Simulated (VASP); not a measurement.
## GaN (10-10) against 3 partners

How do the bands of AlN, ZnO and SiC, strained to GaN, line up with those of GaN?

Calculated with VASP 6.6.1; LDA; plane waves and PAW (Ga_d, N), in the first sound run; inputs show where later runs differ.

## Step 1: Set-up

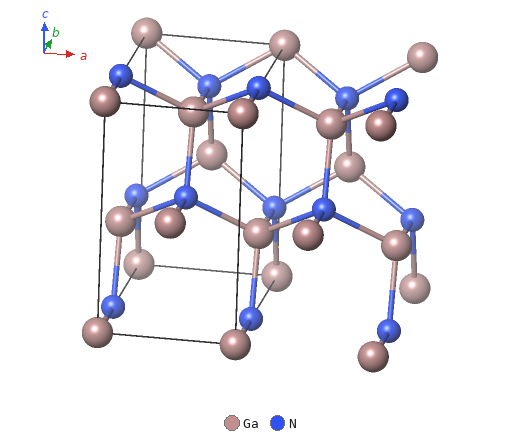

Start, viewed slightly off an axis; gallium pink, nitrogen blue. 2×1×1 cells are drawn. Some periodic images of atoms are drawn too.

As a file:

```
Ga N
1.0
     3.18900    0.00000    0.00000
     0.00000    5.18500    0.00000
     0.00000    0.00000    5.52351
Ga N
4 4
Direct
  0.00000 0.00000 0.00000
  0.50000 0.00000 0.50000
  0.00000 0.50000 0.33333
  0.50000 0.50000 0.83333
  0.00000 0.37700 0.00000
  0.50000 0.37700 0.50000
  0.00000 0.87700 0.33333
  0.50000 0.87700 0.83333
```

## Step 2: Relax the substrate crystal, LDA

The substrate sets the in-plane lattice.

This step took 2 runs in a row; the last is shown.

Level: LDA; plane waves and PAW (Ga_d, N).

File INCAR:

```
SYSTEM = GaN
PREC = Accurate
ENCUT = 520
EDIFF = 1E-07
NELM = 120
ISMEAR = 0
SIGMA = 0.02
LREAL = .FALSE.
ALGO = Normal
GGA = CA
NBANDS = 44
LASPH = .TRUE.
LORBIT = 11
LWAVE = .FALSE.
LCHARG = .FALSE.
KPAR = 24
IBRION = 2
NSW = 40
ISIF = 3
EDIFFG = -0.005
POTIM = 0.4
```

File POSCAR:

```
GaN
1.0
    3.1577047479      0.0000000000      0.0000000000
    0.0000000000      5.1479121830      0.0000000000
    0.0000000000      0.0000000000      5.4690899073
Ga N
4 4
Direct
    0.0000000000      0.0003058335      0.9999993591
    0.5000000000      0.0003058335      0.4999993591
    0.0000000000      0.5003058335      0.3333339739
    0.5000000000      0.5003058335      0.8333339739
    0.0000000000      0.3766941665      0.9999962075
    0.5000000000      0.3766941665      0.4999962075
    0.0000000000      0.8766941665      0.3333371255
    0.5000000000      0.8766941665      0.8333371255
```

File KPOINTS:

```
Automatic mesh
0
Gamma
8 5 5
0 0 0
```

The projector-augmented-wave data sets are Ga_d and N (LDA family, release 64).

Command:

```console
$ mpirun -np 24 vasp_std
```

Output:

```text
[banner, memory and clock lines left out]
running   24 mpi-ranks, on    1 nodes
[...]
|                                                                             |
|           W    W    AA    RRRRR   N    N  II  N    N   GGGG   !!!           |
|           W    W   A  A   R    R  NN   N  II  NN   N  G    G  !!!           |
|           W    W  A    A  R    R  N N  N  II  N N  N  G       !!!           |
|           W WW W  AAAAAA  RRRRR   N  N N  II  N  N N  G  GGG   !            |
|           WW  WW  A    A  R   R   N   NN  II  N   NN  G    G                |
|           W    W  A    A  R    R  N    N  II  N    N   GGGG   !!!           |
|                                                                             |
|     For optimal performance we recommend to set                             |
|       NCORE = 2 up to number-of-cores-per-socket                            |
|     NCORE specifies how many cores store one orbital (NPAR=cpu/NCORE).      |
|     This setting can greatly improve the performance of VASP for DFT.       |
[...]
|     Unfortunately you need to use the default for GW and RPA                |
|     calculations (for HF NCORE is supported but not extensively tested      |
|     yet).                                                                   |
|                                                                             |

 LDA part: xc-table for (Slater(with rela. corr.)+CA(PZ))
 , standard interpolation
 POSCAR, INCAR and KPOINTS ok, starting setup
[...]
entering main loop
       N       E                     dE             d eps       ncg     rms          rms(c)
DAV:   1     0.760514485082E+03    0.76051E+03   -0.33963E+04  4460   0.307E+03
DAV:   2     0.881515110072E+02   -0.67236E+03   -0.64662E+03  4176   0.694E+02
DAV:   3    -0.527417620873E+02   -0.14089E+03   -0.13631E+03  4552   0.220E+02
DAV:   4    -0.637513721951E+02   -0.11010E+02   -0.10923E+02  4924   0.629E+01
[...]
DAV:  15    -0.558212474048E+02    0.31391E-06   -0.35556E-06  5704   0.325E-02    0.397E-03
DAV:  16    -0.558212471986E+02    0.20620E-06   -0.84635E-07  4428   0.634E-03    0.166E-03
DAV:  17    -0.558212471741E+02    0.24524E-07   -0.97052E-08  2520   0.217E-03
   1 F= -.55821247E+02 E0= -.55821247E+02  d E =-.558212E+02
[...]
reached required accuracy - stopping structural energy minimisation
```

Elapsed: 14 s, on 24 MPI ranks of Intel Xeon 6975P-C (Granite Rapids), shared host; peak memory 6.7 GiB; 4.3 min of CPU time.

Lines that name or quote the potential files are left out of all logs, and their timing lines are given in words.

OUTCAR, selected parts (step 2):

```text
  Total        0.0083258      0.0038876      0.0082561      0.0000000      0.0000000      0.0000000
  in kB        0.1500432      0.0700603      0.1487886      0.0000000      0.0000000      0.0000000
  external PRESSURE =       0.1229640 kB  Pullay stress =       0.0000000 kB

 POSITION                                       TOTAL-FORCE (eV/Angst)
 -----------------------------------------------------------------------------------
      0.00000      0.00157      5.46909        -0.000000     -0.000932      0.000028
      1.57885      0.00157      2.73454         0.000000     -0.000932      0.000028
      0.00000      2.57553      1.82303        -0.000000     -0.000932     -0.000028
      1.57885      2.57553      4.55758        -0.000000     -0.000932     -0.000028
      0.00000      1.93919      5.46907         0.000000      0.000932     -0.000103
      1.57885      1.93919      2.73452         0.000000      0.000932     -0.000103
      0.00000      4.51314      1.82305         0.000000      0.000932      0.000103
      1.57885      4.51314      4.55760         0.000000      0.000932      0.000103
 -----------------------------------------------------------------------------------
    total drift:                                0.000000      0.000805     -0.000003

  FREE ENERGIE OF THE ION-ELECTRON SYSTEM (eV)
  ---------------------------------------------------
  free  energy   TOTEN  =       -55.8212471741 eV

  energy  without entropy=      -55.8212471741  energy(sigma->0) =      -55.82124717

 reached required accuracy - stopping structural energy minimisation

[... 3 further parts left out ...]
[key lines of the parts left out:]
E-fermi :   5.5147
```

Numbers from this step:

| Property | Result |
| --- | --- |
| energy(sigma→0) of the program | -55.8212 eV |
| stress, compression positive | xx, yy, zz 0.02, 0.01, 0.01 GPa |
| volume | 88.903 Å³ |
| ionic steps | 1 |

## Step 3: Bulk band edges, LDA

A bulk run places the substrate's levels against the mean potential at its cores.

Level: LDA; plane waves and PAW (Ga_d, N).

File INCAR:

```
SYSTEM = GaN
PREC = Accurate
ENCUT = 520
EDIFF = 1E-06
NELM = 100
ISMEAR = 0
SIGMA = 0.02
LREAL = .FALSE.
ALGO = Normal
GGA = CA
NBANDS = 42
LASPH = .TRUE.
LWAVE = .FALSE.
LCHARG = .FALSE.
KPAR = 24
```

POSCAR is that of step 2.

KPOINTS is that of step 2.

File KPOINTS_OPT:

```
Line mode
6
Line-mode
Reciprocal
  0.05000000   0.00000000   0.00000000
  0.49500000   0.00000000   0.00000000

  0.49500000   0.00000000   0.49500000
  0.49500000   0.49500000   0.49500000
```

Command:

```console
$ mpirun -np 24 vasp_std
```

Output:

```text
[banner, memory and clock lines left out]
running   24 mpi-ranks, on    1 nodes
[...]
[... a notice as in an earlier step ...]

 LDA part: xc-table for (Slater(with rela. corr.)+CA(PZ))
 , standard interpolation
 POSCAR, INCAR and KPOINTS ok, starting setup
[...]
entering main loop
       N       E                     dE             d eps       ncg     rms          rms(c)
DAV:   1     0.760860032576E+03    0.76086E+03   -0.34290E+04  4228   0.321E+03
DAV:   2     0.889037127384E+02   -0.67196E+03   -0.65407E+03  4004   0.707E+02
DAV:   3    -0.528664049063E+02   -0.14177E+03   -0.13853E+03  4334   0.224E+02
DAV:   4    -0.638357929448E+02   -0.10969E+02   -0.10911E+02  4780   0.643E+01
[...]
DAV:  13    -0.558212481972E+02   -0.40333E-05   -0.14157E-04  5032   0.184E-01    0.972E-03
DAV:  14    -0.558212468219E+02    0.13753E-05   -0.13721E-05  5312   0.576E-02    0.333E-03
DAV:  15    -0.558212471584E+02   -0.33646E-06   -0.38380E-06  3672   0.128E-02
   1 F= -.55821247E+02 E0= -.55821247E+02  d E =-.222171E-17
 Start KPOINTS_OPT (optional k-point list driver)
k-point batch [1-12\12]
       N       E                     dE             ncg
DAV:   1     0.102334959706E+05   -0.19826E+05     1144
DAV:   2     0.252446471583E+04   -0.77090E+04     1056
DAV:   3     0.101733341718E+04   -0.15071E+04     1142
DAV:   4     0.904433522474E+03   -0.11290E+03     1240
DAV:   5     0.900902048314E+03   -0.35315E+01     1244
DAV:   6     0.900765540486E+03   -0.13651E+00     1468
DAV:   7     0.900763370610E+03   -0.21699E-02     1336
DAV:   8     0.900763337654E+03   -0.32957E-04     1424
DAV:   9     0.900763336997E+03   -0.65674E-06      848
```

Run time: 15 s. Hardware: 24 MPI ranks; peak memory 8.3 GiB.

Parts of OUTCAR (step 3):

```text
  LATTYP: Found a simple orthorhombic cell.
 ALAT       =     3.1577047479
 B/A-ratio  =     1.6302702735
 C/A-ratio  =     1.7319826722

 Subroutine GETGRP returns: Found  4 space group operations
 (whereof  2 operations were pure point group operations)

The static configuration has the point symmetry C_1h.
 The point group associated with its full space group is C_2v.

 Found     45 irreducible k-points:

   k-points           NKPTS =     45   k-points in BZ     NKDIM =     45   number of bands    NBANDS=     42

   dimension x,y,z NGX =    24 NGY =   40 NGZ =   42
   dimension x,y,z NGXF=    48 NGYF=   80 NGZF=   84

   ENCUT  =  520.0 eV  38.22 Ry    6.18 a.u.   5.87  9.57 10.17*2*pi/ulx,y,z

   NELECT =      72.0000    total number of electrons

 E-fermi :   5.4904

 k-point     1 :       0.0000    0.0000    0.0000
  band No.  band energies     occupation
    ...
     32       4.3010      2.00000
     33       4.3342      2.00000
     34       5.3248      2.00000
     35       5.3779      2.00000
     36       5.3781      2.00000
     37       7.4857      0.00000
     38       9.7244      0.00000
     39      10.3640      0.00000
     40      11.0110      0.00000
     41      11.3541      0.00000
    ...

 k-point     2 :       0.1250    0.0000    0.0000
  band No.  band energies     occupation
    ...
     32       3.7483      2.00000
     33       3.9646      2.00000
     34       4.5280      2.00000
     35       5.2041      2.00000
     36       5.2444      2.00000
     37       8.3033      0.00000
     38      10.4188      0.00000
     39      11.0178      0.00000
     40      11.3609      0.00000
     41      11.7234      0.00000
    ...

  Total       -0.0125014     -0.0163012     -0.0124534      0.0000000      0.0000000      0.0000000
  in kB       -0.2252951     -0.2937732     -0.2244307      0.0000000      0.0000000      0.0000000
  external PRESSURE =      -0.2478330 kB  Pullay stress =       0.0000000 kB

 POSITION                                       TOTAL-FORCE (eV/Angst)
 -----------------------------------------------------------------------------------
      0.00000      0.00157      5.46909         0.000000     -0.000927      0.000033
      1.57885      0.00157      2.73454         0.000000     -0.000927      0.000033
      0.00000      2.57553      1.82303         0.000000     -0.000927     -0.000033
      1.57885      2.57553      4.55758        -0.000000     -0.000927     -0.000033
      0.00000      1.93919      5.46907        -0.000000      0.000927     -0.000102
      1.57885      1.93919      2.73452        -0.000000      0.000927     -0.000102
      0.00000      4.51314      1.82305        -0.000000      0.000927      0.000102
      1.57885      4.51314      4.55760        -0.000000      0.000927      0.000102
 -----------------------------------------------------------------------------------
    total drift:                                0.000000      0.000816     -0.000003

  FREE ENERGIE OF THE ION-ELECTRON SYSTEM (eV)
  ---------------------------------------------------
  free  energy   TOTEN  =       -55.8212471584 eV

  energy  without entropy=      -55.8212471584  energy(sigma->0) =      -55.82124716

[... 1 part as in an earlier step ...]

[... 7 further parts left out ...]
```

This run gave:

| Property | Result |
| --- | --- |
| energy(sigma→0) of the program | -55.8212 eV |
| stress, compression positive | xx, yy, zz -0.02, -0.03, -0.02 GPa |

The run ends at a pressure of -0.02 GPa, with forces up to 9.3e-4 eV/Å.

## Step 4: Bulk band edges, HSE06

At this level only the shift of the substrate's edges against the mean potential of the cell is used.

Level: HSE06; plane waves and PAW (Ga_d, N).

File INCAR:

```
SYSTEM = GaN
PREC = Accurate
ENCUT = 520
EDIFF = 1E-06
NELM = 100
ISMEAR = 0
SIGMA = 0.02
LREAL = .FALSE.
ALGO = Normal
LHFCALC = .TRUE.
AEXX = 0.25
GGA = PE
HFSCREEN = 0.2
LASPH = .TRUE.
NBANDS = 42
PRECFOCK = Fast
LWAVE = .FALSE.
LCHARG = .FALSE.
KPAR = 4
```

POSCAR is that of step 3.

File KPOINTS:

```
Automatic mesh
0
Gamma
4 3 3
0 0 0
```

KPOINTS_OPT is that of step 3.

Command:

```console
$ mpirun -np 24 vasp_std
```

Output:

```text
[banner, memory and clock lines left out]
running   24 mpi-ranks, on    1 nodes
[...]
[... a notice as in an earlier step ...]

|                                                                             |
|               ----> ADVICE to this user running VASP <----                  |
|                                                                             |
|     You enforced a specific xc type in the INCAR file but a different       |
|     [... a line on the potential file left out ...]
|     I HOPE YOU KNOW WHAT YOU ARE DOING!                                     |
|                                                                             |

 LDA part: xc-table for (Slater+PW92), standard interpolation
 found WAVECAR, reading the header
 POSCAR, INCAR and KPOINTS ok, starting setup
[...]
reading WAVECAR
 the WAVECAR file was read successfully
 initial charge from wavefunction
 entering main loop
       N       E                     dE             d eps       ncg     rms          rms(c)
DAV:   1    -0.591529753967E+02   -0.59153E+02   -0.53442E+00  1416   0.419E+01    0.169E+00
DAV:   2    -0.591279271855E+02    0.25048E-01   -0.56822E-01  1722   0.101E+01    0.120E+00
DAV:   3    -0.591025084008E+02    0.25419E-01   -0.85722E-02  1368   0.338E+00    0.672E-01
DAV:   4    -0.591007118806E+02    0.17965E-02   -0.20983E-02  1416   0.112E+00    0.358E-01
[...]
DAV:  10    -0.590995582514E+02    0.39053E-05   -0.43098E-06  1140   0.131E-02    0.119E-02
DAV:  11    -0.590995570612E+02    0.11902E-05   -0.87761E-07   714   0.587E-03    0.730E-03
DAV:  12    -0.590995566471E+02    0.41409E-06   -0.31231E-07   702   0.457E-03
   1 F= -.59099557E+02 E0= -.59099557E+02  d E =-.315543E-32
 Start KPOINTS_OPT (optional k-point list driver)
k-point batch [1-12\12]
       N       E                     dE             ncg
DAV:   1     0.314607356878E+04   -0.21897E+05     1104
DAV:   2    -0.448420967735E+04   -0.76303E+04     1068
DAV:   3    -0.564382643738E+04   -0.11596E+04     1140
DAV:   4    -0.573972857661E+04   -0.95902E+02     1224
[...]
DAV:   8    -0.574379741188E+04   -0.20569E-03     1320
DAV:   9    -0.574379742317E+04   -0.11289E-04      960
DAV:  10    -0.574379742373E+04   -0.55731E-06      714
```

The job ended after 5.7 min (24 MPI ranks; peak memory 7.3 GiB; 1.8 h of CPU time).

From OUTCAR (step 4):

```text
 POSITION                                       TOTAL-FORCE (eV/Angst)
 -----------------------------------------------------------------------------------
      0.00000      0.00157      5.46909         0.000000     -0.021907      0.001868
      1.57885      0.00157      2.73454         0.000000     -0.021907      0.001868
      0.00000      2.57553      1.82303         0.000000     -0.021907     -0.001868
      1.57885      2.57553      4.55758         0.000000     -0.021907     -0.001868
      0.00000      1.93919      5.46907         0.000000      0.021907     -0.002993
      1.57885      1.93919      2.73452         0.000000      0.021907     -0.002993
      0.00000      4.51314      1.82305         0.000000      0.021907      0.002993
      1.57885      4.51314      4.55760        -0.000000      0.021907      0.002993
 -----------------------------------------------------------------------------------
    total drift:                               -0.000019      0.000179     -0.000003

  FREE ENERGIE OF THE ION-ELECTRON SYSTEM (eV)
  ---------------------------------------------------
  free  energy   TOTEN  =       -59.0995566471 eV

  energy  without entropy=      -59.0995566471  energy(sigma->0) =      -59.09955665

[... 1 part as in an earlier step ...]

[... 2 further parts left out ...]
[key lines of the parts left out:]
E-fermi :   5.0403
```

Read from the output:

```
energy(sigma→0) of the program : -59.0996 eV
```

## Step 5: Relax the partner on the substrate's cell, LDA

One member in full, ZnO: held to the substrate's in-plane cell, its height is moved until the normal stress is near zero, five times at most.

This step took 5 runs, each at a new trial strain with the atoms of the one before; the last is shown.

Level: LDA; plane waves and PAW (Zn, O); cell typed or built by script.

System, named by how it was started: ZnO. Symmetry: Cmc2_1, No. 36, orthorhombic system. The conventional cell has a = 3.158 Å, b = 5.587 Å, c = 5.148 Å, α = 90.00°, β = 90.00°, γ = 90.00°. Nearest to Zn lie 4 O at 1.94 to 1.95 Å. O has 4 Zn at 1.94 to 1.95 Å nearest. Farther neighbours and most contacts between anions are not listed.

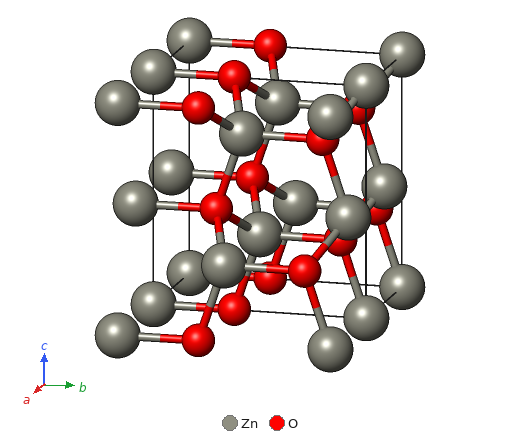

The cell at the end of this step (zinc grey, oxygen red). 2×1×1 cells are drawn. Some periodic images of atoms are drawn too.

File INCAR:

```
SYSTEM = ZnO
PREC = Accurate
ENCUT = 520
EDIFF = 1E-07
NELM = 120
ISMEAR = 0
SIGMA = 0.02
LREAL = .FALSE.
ALGO = Normal
GGA = CA
NBANDS = 44
LASPH = .TRUE.
LORBIT = 11
LWAVE = .FALSE.
LCHARG = .FALSE.
KPAR = 8
IBRION = 1
NSW = 25
ISIF = 2
EDIFFG = -0.004
POTIM = 0.3
```

File POSCAR:

```
ZnO
1.0
    3.1577047480      0.0000000000      0.0000000000
    0.0000000000      5.1479121830      0.0000000000
    0.0000000000      0.0000000000      5.5869397970
Zn O
4 4
Direct
    0.0000000000      0.0015102308      0.0011492179
    0.5000000000      0.0015102308      0.5011492179
    0.0000000000      0.5015102308      0.3321841151
    0.5000000000      0.5015102308      0.8321841151
    0.0000000000      0.3804897692      0.0024853011
    0.5000000000      0.3804897692      0.5024853011
    0.0000000000      0.8804897692      0.3308480319
    0.5000000000      0.8804897692      0.8308480319
```

File KPOINTS:

```
Automatic mesh
0
Gamma
8 5 5
0 0 0
```

The projector-augmented-wave data sets are Zn and O (LDA family, release 64).

Command:

```console
$ mpirun -np 8 vasp_std
```

Output:

```text
[banner, memory and clock lines left out]
running    8 mpi-ranks, on    1 nodes
[...]
[... a notice as in an earlier step ...]

 LDA part: xc-table for (Slater(with rela. corr.)+CA(PZ))
 , standard interpolation
 POSCAR, INCAR and KPOINTS ok, starting setup
[...]
entering main loop
       N       E                     dE             d eps       ncg     rms          rms(c)
DAV:   1     0.759693051541E+03    0.75969E+03   -0.35546E+04  3984   0.243E+03
DAV:   2     0.718850093524E+02   -0.68781E+03   -0.65900E+03  4024   0.553E+02
DAV:   3    -0.423434106932E+02   -0.11423E+03   -0.11164E+03  4184   0.208E+02
DAV:   4    -0.484020234898E+02   -0.60586E+01   -0.60151E+01  4672   0.497E+01
[...]
DAV:  14    -0.423093566094E+02    0.47154E-05   -0.22698E-05  4448   0.368E-02    0.899E-03
DAV:  15    -0.423093561256E+02    0.48383E-06   -0.22732E-06  4408   0.903E-03    0.467E-03
DAV:  16    -0.423093560327E+02    0.92910E-07   -0.48027E-08  2408   0.429E-03
   1 F= -.42309356E+02 E0= -.42309356E+02  d E =-.423094E+02
 BRION: g(F)=  0.756E-06 g(S)=  0.000E+00
 reached required accuracy - stopping structural energy minimisation
```

Elapsed: 26 s, on 8 MPI ranks; peak memory 2.1 GiB.

Parts of OUTCAR (step 5):

```text
  Total        0.9555458      0.6266135     -0.0290330      0.0000000      0.0000000      0.0000000
  in kB       16.8572004     11.0543630     -0.5121833      0.0000000      0.0000000      0.0000000
  external PRESSURE =       9.1331267 kB  Pullay stress =       0.0000000 kB

 POSITION                                       TOTAL-FORCE (eV/Angst)
 -----------------------------------------------------------------------------------
      0.00000      0.00777      0.00642         0.000000     -0.001291     -0.000901
      1.57885      0.00777      2.79989        -0.000000     -0.001291     -0.000901
      0.00000      2.58173      1.85589         0.000000     -0.001291      0.000901
      1.57885      2.58173      4.64936        -0.000000     -0.001291      0.000901
      0.00000      1.95873      0.01389         0.000000      0.001291     -0.001543
      1.57885      1.95873      2.80736         0.000000      0.001291     -0.001543
      0.00000      4.53268      1.84843         0.000000      0.001291      0.001543
      1.57885      4.53268      4.64190        -0.000000      0.001291      0.001543
 -----------------------------------------------------------------------------------
    total drift:                                0.000000      0.005766      0.000024

  FREE ENERGIE OF THE ION-ELECTRON SYSTEM (eV)
  ---------------------------------------------------
  free  energy   TOTEN  =       -42.3093560327 eV

  energy  without entropy=      -42.3093560327  energy(sigma->0) =      -42.30935603

[... 2 parts as in an earlier step ...]

[... 2 further parts left out ...]
[key lines of the parts left out:]
E-fermi :   1.5211
```

Numbers from this step:

| Item | Value |
| --- | --- |
| energy(sigma→0) of the program | -42.3094 eV |
| stress, compression positive | xx, yy, zz 1.69, 1.11, -0.05 GPa |
| ionic steps | 1 |

(Part 1 of 3 ends here.)

[Lines on the potential files, build, host, timing and source positions are cut from VASP's logs without a mark.]

[Logs are printed without paths, hosts, clocks, repeated set-up lines and the standing remarks that a program may print on its own settings, such as how far it seeks lower states.]

[Hosts, paths, dates, database ids (printed as entryN), source tags and the programs' standing remarks are cut or masked in the printed files.]

[In band tables of VASP the shares of atoms and orbitals are scaled to a sum of 1 inside the atoms' spheres.]
